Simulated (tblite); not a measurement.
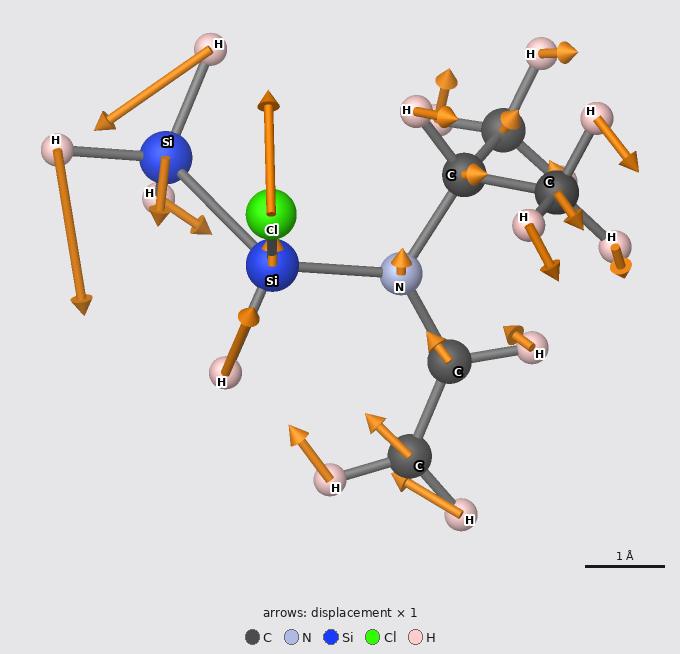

A relaxation of C$_{5}$H$_{14}$ClNSi$_{2}$. The starting structure is drawn; orange arrows show the displacements, at their true length. The two geometries are superimposed by the best rigid fit.

A ball-and-stick model, seen face on.

Computed with GFN2-xTB geometry optimisation, gas phase in tblite 0.8.0. 

> What happened in the run?

Over 238 geometry steps the energy falls by 6.45 kcal/mol. The largest move after the best rigid fit is that of an H atom, 2.29 Å. Largest moves by element: H 2.29 Å, Cl 1.79 Å, Si 0.96 Å, C 0.79 Å, N 0.37 Å. Near-neighbour distances that change, for instance: C–N 1.498 → 1.460 Å, C–N 1.415 → 1.381 Å, H–Si 1.489 → 1.465 Å, Cl–Si 2.062 → 2.040 Å. Among the angles between lasting bonds that change: C–N–Si 114.3° → 123.9°, Si–Si–H 108.9° → 118.1°, C–N–Si 127.1° → 119.5°. Among other motions, groups turn about Si–Si by about 70°, N–Si by about 60°. The run took 4.8 s on 1 thread of Arm Neoverse N1 (shared host).
